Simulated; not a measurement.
Abstraction of F: GeH2(CH3)F + C2HF4O → GeH2(CH3) + C2HF5O

Species: GeH2(CH3)F, singlet; C2HF4O `F[C](F)OC(F)F`, doublet; GeH2(CH3), doublet; C2HF5O ((difluoromethoxy)(trifluoro)methane) `FC(F)OC(F)(F)F`, singlet. A radical takes F: the energy is the difference in strength between the Ge–F bond broken and the C–F bond made.

Shapes, held fixed at every level: PBE0-D4/def2-TZVP. Flexible molecules stand in one conformer, not always the lowest. Programs: an electronic-structure code. Electronic energies: no zero-point or thermal term.

```
              level                    kind  ΔE (kJ/mol)  less CCSD(T)/def2-TZVPP
     MP2/def2-TZVPP     perturbation theory         +8.0                     +1.7
      HF/def2-TZVPP            Hartree–Fock        +25.1                    +18.8
B3LYP-D4/def2-TZVPP           global hybrid        +17.1                    +10.8
 PBE0-D4/def2-TZVPP           global hybrid         +5.1                     -1.2
 wB97M-V/def2-TZVPP  range-separated hybrid         -3.1                     -9.4
 wB97X-V/def2-TZVPP  range-separated hybrid        +11.6                     +5.3
    CCSD/def2-TZVPP   coupled cluster or CI         +7.7                     +1.4
 CCSD(T)/def2-TZVPP   coupled cluster or CI         +6.3                      0.0
```

The highest level, CCSD(T)/def2-TZVPP, gives ΔE = +6.3 kJ/mol; the levels span -3.1 to +25.1. They disagree on the sign: 7 of 8 are positive. The column of differences is taken from that level and isn't an error. No measured value is set beside it here. Open shells run unrestricted. Relativity is left out for Ge. Outer-core shells of Ge are correlated, in sets that cover them unevenly.

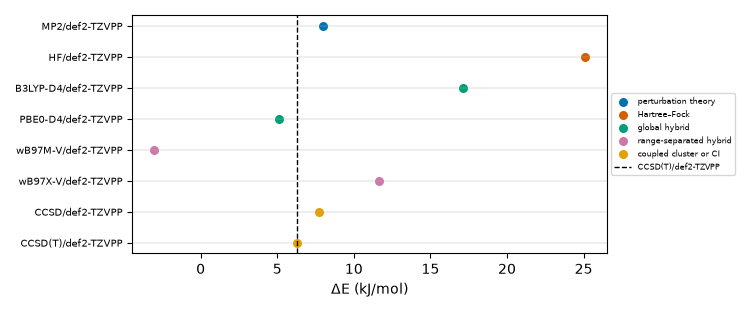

The values of the table, level by level.

Time and hardware: 22 timed runs behind this (inputs of 7 to 9 atoms) took 2.1 to 68 s of wall time each (median 13 s), on 2 threads of AMD EPYC 7R13 (where recorded), plus one NVIDIA H100 GPU for 2 of the runs. Among them: PBE0-D4/def2-TZVPP single point (4 runs, 7 to 9 atoms), 2.1 to 9 s each on 2 threads; PBE0-D4/def2-TZVP vibrational analysis (2 runs, 7 to 8 atoms), 59 to 66 s each on 2 threads. Each time covers all that its run computed. Some hosts and some GPUs were shared, so the times are rough. The program was a development build.
